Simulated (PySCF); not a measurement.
```xyz
20

C     3.1206    1.0228   -0.3806
C     1.8426    0.7178   -0.5196
P     1.0994   -0.4938    0.6052
O     2.0086   -1.0351    1.6207
C     0.2228   -1.6877   -0.4990
C    -1.0919   -1.0179   -0.7431
C    -1.4487   -0.0409    0.0820
C    -2.7204    0.7369    0.0086
C    -0.4754    0.2807    1.1807
H     3.6329    1.7273   -1.0165
H     3.6960    0.5539    0.4025
H     1.2121    1.1481   -1.2840
H     0.1068   -2.6323    0.0426
H     0.7729   -1.8943   -1.4190
H    -1.7109   -1.3495   -1.5628
H    -3.3491    0.3797   -0.8028
H    -3.2701    0.6476    0.9451
H    -2.5089    1.7945   -0.1499
H    -0.3840    1.3530    1.3650
H    -0.7601   -0.2002    2.1221
```

Geometry: GFN2-xTB.

Method: PySCF, PBE0/pcSseg-1, SCF density, gas phase, non-relativistic.

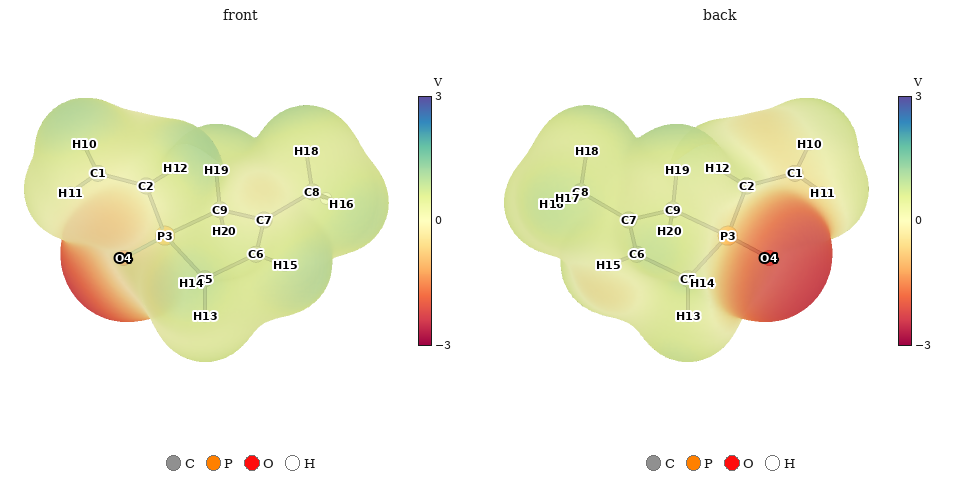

C7H11OP. The molecular electrostatic potential painted on the density surface at 0.002 e/bohr³, seen from the front and from behind; red is negative and blue positive.

**Where is the surface potential most negative and most positive?**

The most negative region (about −2.4 V, or −55 kcal/mol for a unit charge) lies over O4, the most positive (about +1.0 V, or +23 kcal/mol for a unit charge) over H10, H12 and H15. O4 is a likely acceptor of a hydrogen bond.

Time and hardware: the PBE0/pcSseg-1 NMR shielding run behind this (20 atoms in its input) needed 49 s of wall time on one thread of Arm Neoverse V1, with a peak memory of 1 GiB. The host was shared with other jobs.
